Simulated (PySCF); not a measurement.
SiCl$_{3}$: geometry relaxation

System: SiCl$_{3}$, multiplicity 2.
Method: PBE0-D3(BJ)/def2-SVP geometry optimisation, gas phase (PySCF 2.14.0).

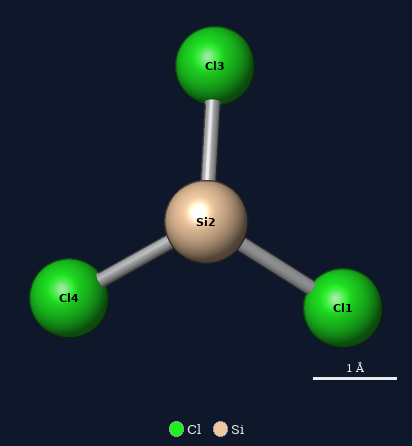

The starting structure (ball-and-stick view, seen on its broad side; atoms are numbered from 1 in the order of the input). Bond lengths as drawn: Cl–Si 2.02 to 2.03 Å.

### Input
```
{"job": {"xc": "PBE0", "basis": "def2-SVP", "d3": "d3bj", "grid": 1, "kind": "geom"}, "charge": 0, "multiplicity": 2}
Cl    -0.941639     1.644196    -0.639064
Si     0.010693     0.010158     0.084929
Cl    -0.963567    -1.663291    -0.507520
Cl     1.914285    -0.030491    -0.605433
```

The first line tells a small driver script what to run in PySCF; the rest is the geometry in Å.

Run on 1 CPU thread, shared host.

Launched with:
```bash
OMP_NUM_THREADS=1 python <driver script> task.json out
```

### The program's output
```
step   0  E = -1669.10196835  max force = 0.015281
step   1  E = -1669.10310856  max force = 0.006058
step   2  E = -1669.10328896  max force = 0.000498
step   3  E = -1669.10328832  max force = 0.000198
optimisation converged
```

### Trajectory as extended XYZ (Å, eV, eV/Å), 4 frames, from step=0 to step=3
```
4
Properties=species:S:1:pos:R:3:forces:R:3 step=0 energy=-45418.57797
Cl   -0.9416    1.6442   -0.6391   -0.3162   0.5673  -0.2989
Si    0.0107    0.0102    0.0849    0.0214   0.0372   0.7858
Cl   -0.9636   -1.6633   -0.5075   -0.3454  -0.6016  -0.2315
Cl    1.9143   -0.0305   -0.6054    0.6401  -0.0029  -0.2554
4
Properties=species:S:1:pos:R:3:forces:R:3 step=1 energy=-45418.60899
Cl   -0.9511    1.6661   -0.6918    0.1074  -0.1945   0.1102
Si    0.0031    0.0164    0.1205   -0.0188   0.0089  -0.3115
Cl   -0.9791   -1.6988   -0.5015    0.1088   0.1845   0.0908
Cl    1.9460   -0.0261   -0.5917   -0.1975   0.0011   0.1105
4
Properties=species:S:1:pos:R:3:forces:R:3 step=2 energy=-45418.61390
Cl   -0.9494    1.6571   -0.7077    0.0160  -0.0256   0.0018
Si   -0.0020    0.0201    0.1077   -0.0134   0.0034  -0.0232
Cl   -0.9724   -1.6943   -0.4986    0.0170   0.0213   0.0105
Cl    1.9430   -0.0246   -0.5665   -0.0196   0.0009   0.0109
4
Properties=species:S:1:pos:R:3:forces:R:3 step=3 energy=-45418.61389
Cl   -0.9488    1.6504   -0.7337   -0.0025   0.0001  -0.0061
Si   -0.0074    0.0252    0.1069   -0.0025   0.0102   0.0064
Cl   -0.9671   -1.6961   -0.4897   -0.0025  -0.0095  -0.0002
Cl    1.9426   -0.0210   -0.5486    0.0075  -0.0008  -0.0001
```

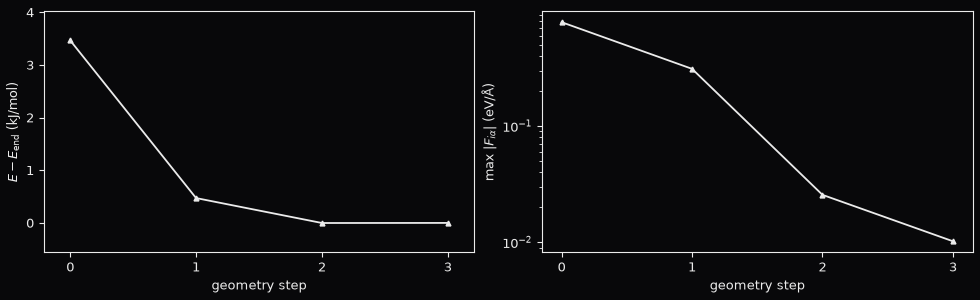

Progress of the relaxation, step by step (steps are counted from 0).

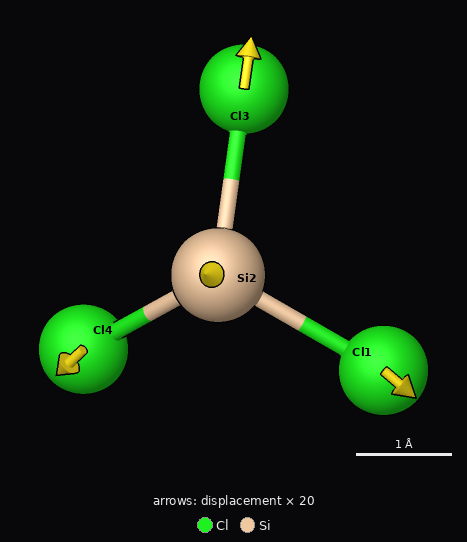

The starting structure with the displacements as yellow arrows, magnified 20 times (ball-and-stick view, seen at a tilt). The two geometries are laid on each other by the best rigid fit. The energy falls by 3.47 kJ/mol in 3 geometry steps. Largest force component: 0.79 eV/Å at the start, 0.01 eV/Å at the end. The atom that moves furthest after the best rigid fit is Cl3 (0.029 Å). By element the largest moves are Cl 0.029 Å, Si 0.023 Å. Among the contacts that change: Si2–Cl3 2.025 → 2.059 Å, Cl1–Si2 2.025 → 2.058 Å. (Atoms are counted from 1 in the order of the input.)

### Results in brief

```tsv
quantity	value
outcome	converged
total energy	−1669.103288 hartree
⟨S²⟩	0.752
dipole moment	0.76 D
point group	C3v
wall time	11 s
peak memory	0.34 GiB
```

Hardware: one thread of Arm Neoverse V2. The machine was shared with other jobs.
